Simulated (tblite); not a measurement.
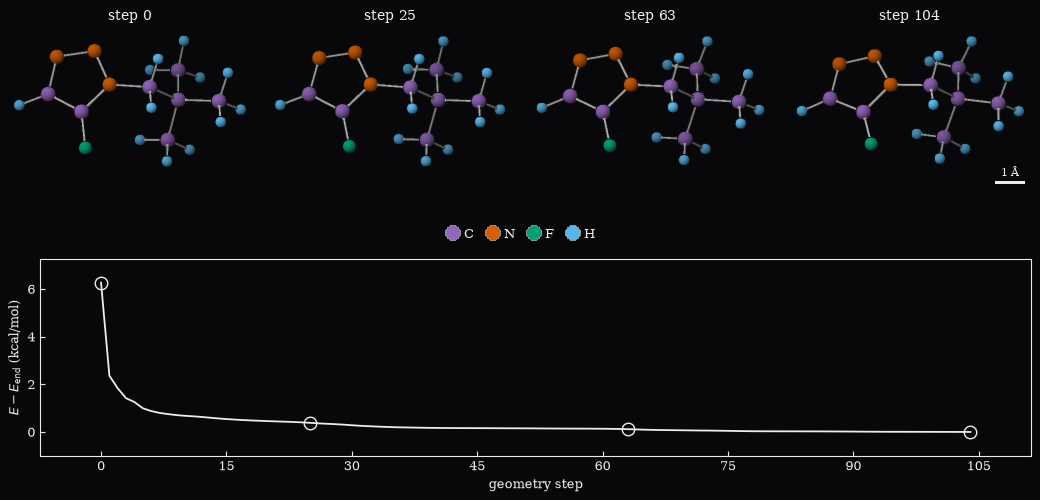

Frames of a relaxation of C7H12FN3, marked on the history of the run. The picture is a ball-and-stick view, seen at a tilt.

These are results of tblite, GFN2-xTB geometry optimisation, gas phase, not measurements. 

Q: Describe the path.

A: The F atom moves most after the best rigid fit: 0.40 Å. Largest moves by element: F 0.40 Å, H 0.39 Å, N 0.37 Å, C 0.19 Å. Among the contacts that change: N–N 1.335 → 1.277 Å, C–N 1.376 → 1.346 Å, C–H 1.109 → 1.087 Å, N–N 1.350 → 1.330 Å. Among the angles between lasting bonds that change: N–C–F 127.3° → 121.3°, C–C–F 127.4° → 132.7°, H–C–H 105.7° → 109.5°. The energy falls by 6.27 kcal/mol in 104 geometry steps. From step 0 to 25: the F atom moves most (0.15 Å), energy −5.89 kcal/mol. From step 25 to 63: an H atom moves most (0.18 Å), energy −0.27 kcal/mol. From step 63 to 104: the F atom moves most (0.20 Å), energy −0.12 kcal/mol.

| step | E − E(0), kcal/mol |
| --- | --- |
| 0 | 0.00 |
| 1 | -3.91 |
| 2 | -4.44 |
| 3 | -4.85 |
| 4 | -5.01 |
| 5 | -5.27 |
| 6 | -5.39 |
| 7 | -5.47 |
| 8 | -5.52 |
| 9 | -5.56 |
| 10 | -5.59 |
| 15 | -5.73 |
| 20 | -5.81 |
| 25 | -5.89 |
| 30 | -5.99 |
| 35 | -6.07 |
| 40 | -6.10 |
| 45 | -6.11 |
| 50 | -6.12 |
| 55 | -6.13 |
| 59 | -6.13 |
| 64 | -6.16 |
| 69 | -6.20 |
| 74 | -6.22 |
| 79 | -6.24 |
| 84 | -6.24 |
| 89 | -6.25 |
| 94 | -6.26 |
| 99 | -6.26 |
| 104 | -6.27 |
